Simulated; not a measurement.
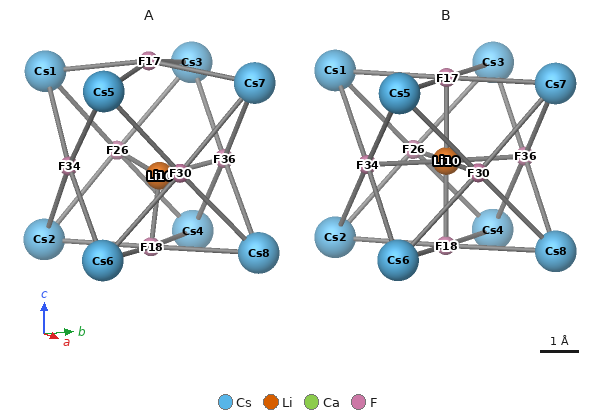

Two geometries of a defect cell of composition Cs8Li2Ca6F24, drawn at one scale. One is the start of a relaxation, the other its converged end. Style: ball-and-stick. Shown: the atoms within 4.2 Å of the atom that moves most (axes of the cell of the calculation (origin shifted)), slightly off an axis.

All numbers below come from DFT, PBEsol, PAW, plane waves. Set-up: plane-wave cutoff 420 eV; k-point mesh 1 × 1 × 1; mesh shifted by (0.25, 0.25, 0.25); no spin polarisation; atoms relaxed in a fixed cell; force threshold 0.03 eV/Å; at most 80 steps.

**Which one is relaxed?**

Structure A is the relaxed one. Li10 moves most: 0.47 Å along [1 1 −2]. By element the largest moves are Li 0.47 Å, F 0.45 Å, Cs 0.22 Å, Ca 0.08 Å. The lattice vectors keep their values. Among the contacts that change: Li10–F17 2.225 → 3.070 Å, Cs8–Li10 3.858 → 3.429 Å, Li10–F18 2.264 → 1.926 Å, Li10–F34 2.243 → 2.540 Å. Near contacts open: Li10–F17 (2.23 → 3.07 Å). Bond angles that change, for instance: F18–Li10–F36 90.1° → 104.2°, F18–Li10–F30 90.5° → 104.2°, F30–Li10–F36 90.5° → 99.6°. The energy falls by 0.323 eV per cell of the calculation in 10 accepted moves (14 points after the start). The largest force component goes from 0.45 to 0.025 eV/Å. The line search rejected the trial steps at points 2, 12 of the run, counted from 0. 2 steps only repeated the SCF at the same geometry. The forces were under the threshold at step 6 (counted from 0), but the run went on from there. Cost: 66 s on 8 threads of Intel(R) Xeon(R) 6975P-C, peak memory 1.3 GiB.
